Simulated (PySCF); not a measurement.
# C2H9OPSi: core binding energies at several levels of theory, part 2 of 4

PySCF 2.14.0. Atoms count from 0. Earlier steps stand in the parts before.

### Step 5. Core holes by ΔSCF: PBE0, X2C

The job: settings as JSON, then the geometry in Å.

```
{"job": {"kind": "xps", "xc": "PBE0"}, "charge": 0, "multiplicity": 1}
C     -1.989563     0.027699     0.239744
C     -0.623936     0.705042     0.149595
Si     0.808703    -0.505444     0.266502
O      0.699308    -1.708197    -0.889834
P      2.731541     0.659428    -0.046566
H     -2.124997    -0.475859     1.209936
H     -2.814504     0.747736     0.123047
H     -2.102057    -0.741463    -0.540004
H     -0.503246     1.461773     0.945492
H     -0.523874     1.258370    -0.801586
H      0.769067    -1.238714     1.564227
H      0.797852    -1.431001    -1.805437
H      2.604649     1.365230     1.189828
H      3.563141    -0.360601     0.506616
```

With the program's defaults for keys left out, this is: delta-SCF UKS PBE0, pcX-2 on the ionised atom, pcseg-1 elsewhere, spin-free X2C.

Log:

```text
ground state, core basis on atom 0 (C), 154 functions
  cycle   1  E = -788.55001217  |g| = 6.82e-01
  cycle   2  E = -788.42586114  |g| = 1.05e+00
  cycle   3  E = -788.64371517  |g| = 9.31e-02
  cycle   4  E = -788.64551195  |g| = 3.68e-02
  cycle   5  E = -788.64584633  |g| = 6.96e-03
  cycle   6  E = -788.64586201  |g| = 1.67e-03
  cycle   7  E = -788.64586255  |g| = 3.35e-04
  E(ground) = -788.64555046 Eh
hole in C 1s of atom 0
  cycle   1  E = -777.42722950  |g| = 1.51e+00
  cycle   2  E = -777.09559767  |g| = 1.57e+00
  cycle   3  E = -777.95478622  |g| = 2.42e-01
  cycle   4  E = -777.97827261  |g| = 4.18e-02
  cycle   5  E = -777.97896488  |g| = 2.14e-02
  cycle   6  E = -777.97914718  |g| = 5.83e-03
  cycle   7  E = -777.97916465  |g| = 1.99e-03
  cycle   8  E = -777.97916818  |g| = 7.44e-04
  cycle   9  E = -777.97917076  |g| = 3.32e-04
  E(ion) = -777.97889439 Eh   <S^2> = 0.7631   hole on atom = 1.000   binding energy = 290.254 eV
ground state, core basis on atom 1 (C), 154 functions
  cycle   1  E = -788.64732891  |g| = 5.79e-02
  cycle   2  E = -788.64731821  |g| = 1.41e-02
  cycle   3  E = -788.64730742  |g| = 1.57e-02
  cycle   4  E = -788.64736445  |g| = 1.75e-03
  cycle   5  E = -788.64736601  |g| = 1.63e-04
  E(ground) = -788.64711665 Eh
hole in C 1s of atom 1
  cycle   1  E = -777.42924456  |g| = 1.52e+00
  cycle   2  E = -776.97343688  |g| = 1.67e+00
  cycle   3  E = -777.96500348  |g| = 2.77e-01
  cycle   4  E = -777.99098372  |g| = 1.33e-01
  cycle   5  E = -777.99749182  |g| = 3.45e-02
  cycle   6  E = -777.99795782  |g| = 6.16e-03
  cycle   7  E = -777.99798344  |g| = 2.11e-03
  cycle   8  E = -777.99798770  |g| = 7.99e-04
  cycle   9  E = -777.99798960  |g| = 2.47e-04
  E(ion) = -777.99778768 Eh   <S^2> = 0.7633   hole on atom = 1.000   binding energy = 289.783 eV
ground state, core basis on atom 2 (Si), 165 functions
  cycle   1  E = -788.71983086  |g| = 2.10e-01
  cycle   2  E = -788.71989600  |g| = 3.64e-02
  cycle   3  E = -788.71991925  |g| = 2.94e-02
  cycle   4  E = -788.72011193  |g| = 4.49e-03
  cycle   5  E = -788.72011645  |g| = 9.50e-04
  cycle   6  E = -788.72011554  |g| = 1.36e-04
  E(ground) = -788.72014999 Eh
hole in Si 1s of atom 2
  cycle   1  E = -719.84506457  |g| = 4.39e+00
  cycle   2  E = -720.07015460  |g| = 2.01e+00
  cycle   3  E = -720.60206599  |g| = 7.44e-01
  cycle   4  E = -720.89226021  |g| = 2.66e-01
  cycle   5  E = -720.92535177  |g| = 9.95e-02
  cycle   6  E = -720.92920967  |g| = 2.09e-02
  cycle   7  E = -720.92942380  |g| = 3.92e-03
  cycle   8  E = -720.92943454  |g| = 8.00e-04
  cycle   9  E = -720.92943479  |g| = 2.60e-04
  E(ion) = -720.92945844 Eh   <S^2> = 0.7519   hole on atom = 1.000   binding energy = 1844.679 eV
hole in Si 2p of atom 2
  cycle   1  E = -784.45826430  |g| = 1.23e+00
  cycle   2  E = -784.35821039  |g| = 1.07e+00
  cycle   3  E = -784.75269271  |g| = 2.59e-01
  cycle   4  E = -784.79039902  |g| = 8.32e-02
  cycle   5  E = -784.79241043  |g| = 4.54e-02
  cycle   6  E = -784.79333416  |g| = 4.49e-03
  cycle   7  E = -784.79334818  |g| = 1.14e-03
  cycle   8  E = -784.79334785  |g| = 4.17e-04
  E(ion) = -784.79336398 Eh   <S^2> = 0.7528   hole on atom = 1.002   binding energy = 106.853 eV
  2p3/2 = 106.614 eV   2p1/2 = 107.232 eV
ground state, core basis on atom 3 (O), 154 functions
  cycle   1  E = -788.67714094  |g| = 9.09e-02
  cycle   2  E = -788.67703197  |g| = 3.63e-02
  cycle   3  E = -788.67698588  |g| = 4.07e-02
  cycle   4  E = -788.67727272  |g| = 2.37e-03
  cycle   5  E = -788.67727236  |g| = 2.92e-04
  E(ground) = -788.67736200 Eh
hole in O 1s of atom 3
  cycle   1  E = -768.10290546  |g| = 2.23e+00
  cycle   2  E = -767.80239387  |g| = 2.06e+00
  cycle   3  E = -768.87894362  |g| = 3.14e-01
  cycle   4  E = -768.91077994  |g| = 1.08e-01
  cycle   5  E = -768.91852756  |g| = 2.49e-02
  cycle   6  E = -768.91888228  |g| = 5.02e-03
  cycle   7  E = -768.91889882  |g| = 2.21e-03
  cycle   8  E = -768.91890029  |g| = 9.08e-04
  cycle   9  E = -768.91890119  |g| = 2.95e-04
  E(ion) = -768.91905390 Eh   <S^2> = 0.7579   hole on atom = 1.000   binding energy = 537.651 eV
ground state, core basis on atom 4 (P), 165 functions
  cycle   1  E = -788.73993431  |g| = 2.46e-01
  cycle   2  E = -788.73940166  |g| = 7.72e-02
  cycle   3  E = -788.73883027  |g| = 9.31e-02
  cycle   4  E = -788.74044499  |g| = 4.58e-03
  cycle   5  E = -788.74044956  |g| = 8.71e-04
  cycle   6  E = -788.74044940  |g| = 1.54e-04
  E(ground) = -788.74037832 Eh
hole in P 1s of atom 4
  cycle   1  E = -708.68625196  |g| = 4.76e+00
  cycle   2  E = -709.15242801  |g| = 1.95e+00
  cycle   3  E = -709.64318518  |g| = 6.09e-01
  cycle   4  E = -709.80021729  |g| = 2.54e-01
  cycle   5  E = -709.82817398  |g| = 9.34e-02
  cycle   6  E = -709.83157559  |g| = 1.42e-02
  cycle   7  E = -709.83165774  |g| = 6.26e-03
  cycle   8  E = -709.83167712  |g| = 1.25e-03
  cycle   9  E = -709.83167779  |g| = 2.10e-04
  E(ion) = -709.83160968 Eh   <S^2> = 0.7518   hole on atom = 1.000   binding energy = 2147.217 eV
hole in P 2p of atom 4
  cycle   1  E = -783.36036578  |g| = 1.36e+00
  cycle   2  E = -783.41751541  |g| = 1.01e+00
  cycle   3  E = -783.72465087  |g| = 1.89e-01
  cycle   4  E = -783.73911776  |g| = 1.06e-01
  cycle   5  E = -783.74321104  |g| = 3.02e-02
  cycle   6  E = -783.74363183  |g| = 6.41e-03
  cycle   7  E = -783.74365168  |g| = 1.39e-03
  cycle   8  E = -783.74365320  |g| = 4.96e-04
  E(ion) = -783.74357822 Eh   <S^2> = 0.7527   hole on atom = 1.002   binding energy = 135.970 eV
  2p3/2 = 135.733 eV   2p1/2 = 136.615 eV
```

Wall time 51 s (1 thread of Arm Neoverse V1, shared host); peak memory 0.64 GiB.

The holes in one table. −ε is the ground-state orbital energy:

```csv
hole,stands for,environment,ΔSCF (eV; 2p as the shell's mean),−ε (eV),⟨S²⟩
C1s on C0,C0,methyl carbon,290.25,278.3,0.763
C1s on C1,C1,sp3 CH2 bonded to Si,289.78,278.3,0.763
Si1s on Si2,Si2,"silicon bonded to C, O, P, H",1844.68,1807.1,0.752
Si2p on Si2,Si2,"silicon bonded to C, O, P, H",106.82,100.0,0.753
O1s on O3,O3,"oxygen bonded to Si, H",537.65,523.0,0.758
P1s on P4,P4,"phosphorus bonded to Si, 2 H",2147.22,2106.2,0.752
P2p on P4,P4,"phosphorus bonded to Si, 2 H",136.03,128.7,0.753
```

With the spin-orbit splitting: Si2 2p3/2 106.61, 2p1/2 107.23 eV; P4 2p3/2 135.73, 2p1/2 136.61 eV. The table gives each 2p level as the mean over the whole 2p shell (two parts 2p3/2, one part 2p1/2), which differs a little from the single hole in the log.

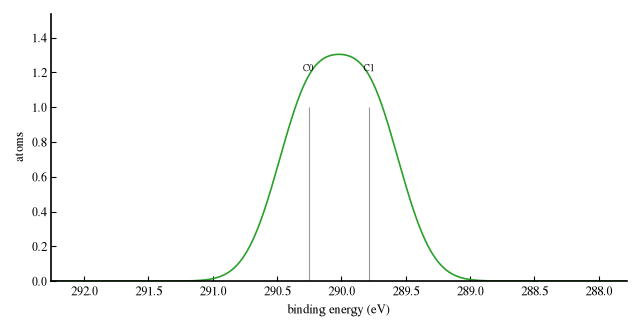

The C1s photoelectron lines, weighted by the number of atoms. Lines are broadened to a width of 0.60 eV (Gaussian).

### Step 6. Core holes by ΔSCF: PBE, X2C

Same as in step 5 but for these lines:

```diff
@@ -1,2 +1,2 @@
-{"job": {"kind": "xps", "xc": "PBE0"}, "charge": 0, "multiplicity": 1}
+{"job": {"kind": "xps", "xc": "PBE"}, "charge": 0, "multiplicity": 1}
 C     -1.989563     0.027699     0.239744
```

With the program's defaults for keys left out, this is: delta-SCF UKS PBE, pcX-2 on the ionised atom, pcseg-1 elsewhere, spin-free X2C.

Log:

```text
ground state, core basis on atom 0 (C), 154 functions
  cycle   1  E = -788.42123025  |g| = 8.47e-01
  cycle   2  E = -787.85720317  |g| = 1.82e+00
  cycle   3  E = -788.56139428  |g| = 2.32e-01
  cycle   4  E = -788.57363803  |g| = 9.67e-02
  cycle   5  E = -788.57579644  |g| = 2.51e-02
  cycle   6  E = -788.57598645  |g| = 6.46e-03
  cycle   7  E = -788.57599877  |g| = 1.84e-03
  cycle   8  E = -788.57600066  |g| = 4.22e-04
  E(ground) = -788.57559833 Eh
hole in C 1s of atom 0
  cycle   1  E = -777.36946782  |g| = 1.52e+00
  cycle   2  E = -774.36034812  |g| = 2.54e+00
  cycle   3  E = -777.71784643  |g| = 5.17e-01
  cycle   4  E = -777.85883199  |g| = 2.98e-01
  cycle   5  E = -777.91691638  |g| = 1.02e-01
  cycle   6  E = -777.92265808  |g| = 3.04e-02
  cycle   7  E = -777.92318701  |g| = 1.10e-02
  cycle   8  E = -777.92324211  |g| = 5.28e-03
  cycle   9  E = -777.92325290  |g| = 1.44e-03
  cycle  10  E = -777.92325486  |g| = 3.86e-04
  E(ion) = -777.92290720 Eh   <S^2> = 0.7606   hole on atom = 1.000   binding energy = 289.874 eV
ground state, core basis on atom 1 (C), 154 functions
  cycle   1  E = -788.57712860  |g| = 7.20e-02
  cycle   2  E = -788.57705083  |g| = 2.27e-02
  cycle   3  E = -788.57687900  |g| = 3.53e-02
  cycle   4  E = -788.57717013  |g| = 4.16e-03
  cycle   5  E = -788.57717346  |g| = 5.78e-04
  cycle   6  E = -788.57717271  |g| = 1.22e-04
  E(ground) = -788.57683446 Eh
hole in C 1s of atom 1
  cycle   1  E = -777.37125103  |g| = 1.53e+00
  cycle   2  E = -775.90620886  |g| = 2.26e+00
  cycle   3  E = -777.85358710  |g| = 4.11e-01
  cycle   4  E = -777.88510399  |g| = 3.52e-01
  cycle   5  E = -777.93628563  |g| = 1.12e-01
  cycle   6  E = -777.94112761  |g| = 2.93e-02
  cycle   7  E = -777.94168023  |g| = 5.30e-03
  cycle   8  E = -777.94169882  |g| = 1.69e-03
  cycle   9  E = -777.94170158  |g| = 5.29e-04
  cycle  10  E = -777.94170211  |g| = 2.63e-04
  E(ion) = -777.94144231 Eh   <S^2> = 0.7609   hole on atom = 1.000   binding energy = 289.404 eV
ground state, core basis on atom 2 (Si), 165 functions
  cycle   1  E = -788.64981599  |g| = 2.69e-01
  cycle   2  E = -788.64969935  |g| = 5.62e-02
  cycle   3  E = -788.64943590  |g| = 5.61e-02
  cycle   4  E = -788.65016753  |g| = 1.11e-02
  cycle   5  E = -788.65020020  |g| = 3.19e-03
  cycle   6  E = -788.65020435  |g| = 4.33e-04
  E(ground) = -788.65021496 Eh
hole in Si 1s of atom 2
  cycle   1  E = -719.81014445  |g| = 4.42e+00
  cycle   2  E = -719.16715811  |g| = 2.59e+00
  cycle   3  E = -719.90265184  |g| = 1.19e+00
  cycle   4  E = -720.76082010  |g| = 4.94e-01
  cycle   5  E = -720.87637112  |g| = 2.55e-01
  cycle   6  E = -720.89955072  |g| = 9.60e-02
  cycle   7  E = -720.90340725  |g| = 2.21e-02
  cycle   8  E = -720.90380416  |g| = 4.68e-03
  cycle   9  E = -720.90381710  |g| = 1.52e-03
  cycle  10  E = -720.90381810  |g| = 4.83e-04
  E(ion) = -720.90381897 Eh   <S^2> = 0.7515   hole on atom = 1.000   binding energy = 1843.473 eV
hole in Si 2p of atom 2
  cycle   1  E = -784.39892205  |g| = 1.24e+00
  cycle   2  E = -783.77678782  |g| = 1.51e+00
  cycle   3  E = -784.61390913  |g| = 4.23e-01
  cycle   4  E = -784.72428413  |g| = 1.56e-01
  cycle   5  E = -784.73224918  |g| = 1.04e-01
  cycle   6  E = -784.73693307  |g| = 1.91e-02
  cycle   7  E = -784.73714543  |g| = 3.97e-03
  cycle   8  E = -784.73715596  |g| = 1.27e-03
  cycle   9  E = -784.73715705  |g| = 4.15e-04
  E(ion) = -784.73714904 Eh   <S^2> = 0.7518   hole on atom = 1.002   binding energy = 106.480 eV
  2p3/2 = 106.232 eV   2p1/2 = 106.858 eV
ground state, core basis on atom 3 (O), 154 functions
  cycle   1  E = -788.60641757  |g| = 1.14e-01
  cycle   2  E = -788.60581934  |g| = 6.44e-02
  cycle   3  E = -788.60538601  |g| = 8.27e-02
  cycle   4  E = -788.60663478  |g| = 7.77e-03
  cycle   5  E = -788.60665580  |g| = 9.98e-04
  cycle   6  E = -788.60665685  |g| = 2.10e-04
  E(ground) = -788.60675764 Eh
hole in O 1s of atom 3
  cycle   1  E = -768.04026480  |g| = 2.25e+00
  cycle   2  E = -765.58988729  |g| = 2.77e+00
  cycle   3  E = -768.52820714  |g| = 7.24e-01
  cycle   4  E = -768.77878127  |g| = 3.20e-01
  cycle   5  E = -768.84494094  |g| = 1.37e-01
  cycle   6  E = -768.85819280  |g| = 2.76e-02
  cycle   7  E = -768.85866042  |g| = 9.39e-03
  cycle   8  E = -768.85870759  |g| = 3.27e-03
  cycle   9  E = -768.85871407  |g| = 9.61e-04
  cycle  10  E = -768.85871494  |g| = 2.93e-04
  E(ion) = -768.85892889 Eh   <S^2> = 0.7563   hole on atom = 1.000   binding energy = 537.366 eV
ground state, core basis on atom 4 (P), 165 functions
  cycle   1  E = -788.67045700  |g| = 3.12e-01
  cycle   2  E = -788.66929573  |g| = 9.86e-02
  cycle   3  E = -788.66559944  |g| = 1.67e-01
  cycle   4  E = -788.67096310  |g| = 1.22e-02
  cycle   5  E = -788.67098450  |g| = 2.85e-03
  cycle   6  E = -788.67098686  |g| = 6.54e-04
  cycle   7  E = -788.67098757  |g| = 1.57e-04
  E(ground) = -788.67088180 Eh
hole in P 1s of atom 4
  cycle   1  E = -708.65503309  |g| = 4.79e+00
  cycle   2  E = -706.85030953  |g| = 2.77e+00
  cycle   3  E = -703.25361498  |g| = 2.60e+00
  cycle   4  E = -709.77702260  |g| = 2.48e-01
  cycle   5  E = -709.77596369  |g| = 2.40e-01
  cycle   6  E = -709.80881695  |g| = 2.82e-02
  cycle   7  E = -709.80924088  |g| = 1.24e-02
  cycle   8  E = -709.80930536  |g| = 6.02e-03
  cycle   9  E = -709.80932006  |g| = 1.44e-03
  cycle  10  E = -709.80931967  |g| = 4.82e-04
  E(ion) = -709.80921514 Eh   <S^2> = 0.7514   hole on atom = 1.000   binding energy = 2145.935 eV
hole in P 2p of atom 4
  cycle   1  E = -783.30261672  |g| = 1.37e+00
  cycle   2  E = -781.44167126  |g| = 1.83e+00
  cycle   3  E = -783.28474065  |g| = 7.92e-01
  cycle   4  E = -783.67019078  |g| = 1.79e-01
  cycle   5  E = -783.67852361  |g| = 1.51e-01
  cycle   6  E = -783.68688510  |g| = 6.60e-02
  cycle   7  E = -783.68883478  |g| = 1.19e-02
  cycle   8  E = -783.68892117  |g| = 3.44e-03
  cycle   9  E = -783.68892780  |g| = 1.12e-03
  cycle  10  E = -783.68892845  |g| = 2.83e-04
  E(ion) = -783.68881233 Eh   <S^2> = 0.7517   hole on atom = 1.002   binding energy = 135.569 eV
  2p3/2 = 135.340 eV   2p1/2 = 136.232 eV
```

It took 28 s on 1 thread of Arm Neoverse V1, shared host; peak memory 0.57 GiB.

Binding energies by hole, beside the orbital energy of the ground state; the difference holds orbital relaxation and, for a density functional, its self-interaction error:

```csv
hole,stands for,environment,ΔSCF (eV; 2p as the shell's mean),−ε (eV),⟨S²⟩
C1s on C0,C0,methyl carbon,289.87,269.1,0.761
C1s on C1,C1,sp3 CH2 bonded to Si,289.40,269.0,0.761
Si1s on Si2,Si2,"silicon bonded to C, O, P, H",1843.47,1783.9,0.751
Si2p on Si2,Si2,"silicon bonded to C, O, P, H",106.44,94.4,0.752
O1s on O3,O3,"oxygen bonded to Si, H",537.37,510.6,0.756
P1s on P4,P4,"phosphorus bonded to Si, 2 H",2145.94,2081.2,0.751
P2p on P4,P4,"phosphorus bonded to Si, 2 H",135.64,122.6,0.752
```

With the spin-orbit splitting: Si2 2p3/2 106.23, 2p1/2 106.86 eV; P4 2p3/2 135.34, 2p1/2 136.23 eV. The table gives each 2p level as the mean over the whole 2p shell (two parts 2p3/2, one part 2p1/2), which differs a little from the single hole in the log.

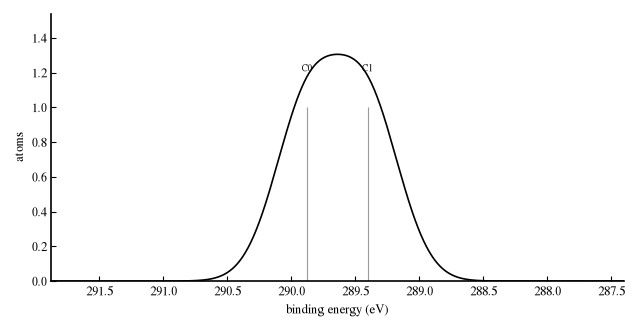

The C1s photoelectron lines, weighted by the number of atoms. Lines are broadened to a width of 0.60 eV (Gaussian).

### Step 7. Core-electron binding energies: HF, X2C

Same as in step 6 but for these lines:

```diff
@@ -1,2 +1,2 @@
-{"job": {"kind": "xps", "xc": "PBE"}, "charge": 0, "multiplicity": 1}
+{"job": {"kind": "xps", "xc": "HF"}, "charge": 0, "multiplicity": 1}
 C     -1.989563     0.027699     0.239744
```

Level: delta-SCF UKS HF, pcX-2 on the ionised atom, pcseg-1 elsewhere, spin-free X2C.

Log:

```text
ground state, core basis on atom 0 (C), 154 functions
  cycle   1  E = -786.77667979  |g| = 5.37e-01
  cycle   2  E = -786.84262700  |g| = 2.93e-01
  cycle   3  E = -786.85979922  |g| = 6.76e-02
  cycle   4  E = -786.86138301  |g| = 9.97e-03
  cycle   5  E = -786.86144611  |g| = 2.72e-03
  cycle   6  E = -786.86145192  |g| = 8.52e-04
  cycle   7  E = -786.86145251  |g| = 2.34e-04
  E(ground) = -786.86145251 Eh
hole in C 1s of atom 0
  cycle   1  E = -775.63018317  |g| = 1.49e+00
  cycle   2  E = -775.99248183  |g| = 7.50e-01
  cycle   3  E = -776.17632517  |g| = 1.01e-01
  cycle   4  E = -776.18071667  |g| = 2.11e-02
  cycle   5  E = -776.18134103  |g| = 1.34e-02
  cycle   6  E = -776.18173727  |g| = 6.26e-03
  cycle   7  E = -776.18183170  |g| = 2.00e-03
  cycle   8  E = -776.18184014  |g| = 5.82e-04
  cycle   9  E = -776.18184058  |g| = 2.40e-04
  E(ion) = -776.18184058 Eh   <S^2> = 0.7870   hole on atom = 1.000   binding energy = 290.607 eV
ground state, core basis on atom 1 (C), 154 functions
  cycle   1  E = -786.86404329  |g| = 2.60e-02
  cycle   2  E = -786.86411208  |g| = 3.78e-03
  cycle   3  E = -786.86411549  |g| = 1.55e-03
  cycle   4  E = -786.86411612  |g| = 2.89e-04
  E(ground) = -786.86411612 Eh
hole in C 1s of atom 1
  cycle   1  E = -775.63909524  |g| = 1.50e+00
  cycle   2  E = -775.98538005  |g| = 8.01e-01
  cycle   3  E = -776.20010520  |g| = 1.08e-01
  cycle   4  E = -776.20512982  |g| = 2.37e-02
  cycle   5  E = -776.20565212  |g| = 1.56e-02
  cycle   6  E = -776.20600998  |g| = 8.59e-03
  cycle   7  E = -776.20619129  |g| = 2.67e-03
  cycle   8  E = -776.20620749  |g| = 8.49e-04
  cycle   9  E = -776.20620866  |g| = 3.15e-04
  E(ion) = -776.20620866 Eh   <S^2> = 0.7857   hole on atom = 1.000   binding energy = 290.016 eV
ground state, core basis on atom 2 (Si), 165 functions
  cycle   1  E = -786.93853557  |g| = 7.68e-02
  cycle   2  E = -786.93887681  |g| = 1.03e-02
  cycle   3  E = -786.93889854  |g| = 3.61e-03
  cycle   4  E = -786.93890225  |g| = 8.74e-04
  cycle   5  E = -786.93890263  |g| = 2.52e-04
  E(ground) = -786.93890263 Eh
hole in Si 1s of atom 2
  cycle   1  E = -717.97560034  |g| = 4.32e+00
  cycle   2  E = -718.89684692  |g| = 1.04e+00
  cycle   3  E = -719.02536866  |g| = 1.35e-01
  cycle   4  E = -719.03241720  |g| = 4.54e-02
  cycle   5  E = -719.03334288  |g| = 1.05e-02
  cycle   6  E = -719.03342917  |g| = 4.07e-03
  cycle   7  E = -719.03345807  |g| = 1.75e-03
  cycle   8  E = -719.03346653  |g| = 9.04e-04
  cycle   9  E = -719.03346912  |g| = 4.97e-04
  E(ion) = -719.03346912 Eh   <S^2> = 0.7548   hole on atom = 1.000   binding energy = 1847.801 eV
hole in Si 2p of atom 2
  cycle   1  E = -782.69030050  |g| = 1.21e+00
  cycle   2  E = -782.96442438  |g| = 4.46e-01
  cycle   3  E = -783.01595273  |g| = 5.46e-02
  cycle   4  E = -783.01753013  |g| = 2.34e-02
  cycle   5  E = -783.01788709  |g| = 8.58e-03
  cycle   6  E = -783.01797876  |g| = 4.26e-03
  cycle   7  E = -783.01802314  |g| = 2.08e-03
  cycle   8  E = -783.01803867  |g| = 1.02e-03
  cycle   9  E = -783.01804272  |g| = 5.37e-04
  cycle  10  E = -783.01804396  |g| = 2.76e-04
  E(ion) = -783.01804396 Eh   <S^2> = 0.7610   hole on atom = 1.002   binding energy = 106.692 eV
  2p3/2 = 106.480 eV   2p1/2 = 107.075 eV
ground state, core basis on atom 3 (O), 154 functions
  cycle   1  E = -786.89544085  |g| = 3.53e-02
  cycle   2  E = -786.89555092  |g| = 7.58e-03
  cycle   3  E = -786.89555964  |g| = 4.29e-03
  cycle   4  E = -786.89556278  |g| = 5.06e-04
  cycle   5  E = -786.89556293  |g| = 1.63e-04
  E(ground) = -786.89556293 Eh
hole in O 1s of atom 3
  cycle   1  E = -766.32334454  |g| = 2.20e+00
  cycle   2  E = -766.85986349  |g| = 1.14e+00
  cycle   3  E = -767.12922711  |g| = 9.72e-02
  cycle   4  E = -767.13196228  |g| = 2.00e-02
  cycle   5  E = -767.13232352  |g| = 9.88e-03
  cycle   6  E = -767.13243130  |g| = 3.66e-03
  cycle   7  E = -767.13244686  |g| = 1.23e-03
  cycle   8  E = -767.13244878  |g| = 4.16e-04
  E(ion) = -767.13244878 Eh   <S^2> = 0.7680   hole on atom = 1.000   binding energy = 537.782 eV
ground state, core basis on atom 4 (P), 165 functions
  cycle   1  E = -786.95690828  |g| = 9.17e-02
  cycle   2  E = -786.95720820  |g| = 2.65e-02
  cycle   3  E = -786.95730621  |g| = 1.22e-02
  cycle   4  E = -786.95733338  |g| = 8.02e-04
  cycle   5  E = -786.95733382  |g| = 2.74e-04
  E(ground) = -786.95733382 Eh
hole in P 1s of atom 4
  cycle   1  E = -706.80308126  |g| = 4.68e+00
  cycle   2  E = -707.79876627  |g| = 1.07e+00
  cycle   3  E = -707.91867103  |g| = 1.05e-01
  cycle   4  E = -707.92163362  |g| = 2.32e-02
  cycle   5  E = -707.92186816  |g| = 7.44e-03
  cycle   6  E = -707.92191074  |g| = 3.28e-03
  cycle   7  E = -707.92192861  |g| = 1.81e-03
  cycle   8  E = -707.92193780  |g| = 9.80e-04
  cycle   9  E = -707.92194084  |g| = 4.48e-04
  E(ion) = -707.92194084 Eh   <S^2> = 0.7549   hole on atom = 1.000   binding energy = 2150.663 eV
hole in P 2p of atom 4
  cycle   1  E = -781.58713243  |g| = 1.34e+00
  cycle   2  E = -781.91930480  |g| = 4.70e-01
  cycle   3  E = -781.96103407  |g| = 3.20e-02
  cycle   4  E = -781.96161765  |g| = 1.57e-02
  cycle   5  E = -781.96176706  |g| = 6.32e-03
  cycle   6  E = -781.96182129  |g| = 3.03e-03
  cycle   7  E = -781.96184048  |g| = 2.06e-03
  cycle   8  E = -781.96184220  |g| = 1.42e-03
  cycle   9  E = -781.96184290  |g| = 6.52e-04
  cycle  10  E = -781.96184401  |g| = 2.78e-04
  E(ion) = -781.96184401 Eh   <S^2> = 0.7601   hole on atom = 1.002   binding energy = 135.934 eV
  2p3/2 = 135.662 eV   2p1/2 = 136.514 eV
```

It took 31 s on 1 thread of Arm Neoverse V1, shared host; peak memory 0.55 GiB.

Binding energies by hole, beside the orbital energy of the ground state; the difference holds orbital relaxation and, for a density functional, its self-interaction error:

```csv
hole,stands for,environment,ΔSCF (eV; 2p as the shell's mean),−ε (eV),⟨S²⟩
C1s on C0,C0,methyl carbon,290.61,305.6,0.787
C1s on C1,C1,sp3 CH2 bonded to Si,290.02,305.4,0.786
Si1s on Si2,Si2,"silicon bonded to C, O, P, H",1847.80,1876.6,0.755
Si2p on Si2,Si2,"silicon bonded to C, O, P, H",106.68,115.6,0.761
O1s on O3,O3,"oxygen bonded to Si, H",537.78,559.8,0.768
P1s on P4,P4,"phosphorus bonded to Si, 2 H",2150.66,2181.1,0.755
P2p on P4,P4,"phosphorus bonded to Si, 2 H",135.95,146.1,0.760
```

With the spin-orbit splitting: Si2 2p3/2 106.48, 2p1/2 107.07 eV; P4 2p3/2 135.66, 2p1/2 136.51 eV. The table gives each 2p level as the mean over the whole 2p shell (two parts 2p3/2, one part 2p1/2), which differs a little from the single hole in the log.

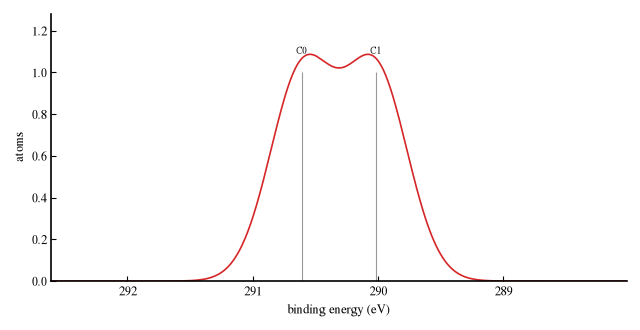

The C1s photoelectron lines, weighted by the number of atoms. Lines are broadened to a width of 0.60 eV (Gaussian).

[end of part 2 of 4]
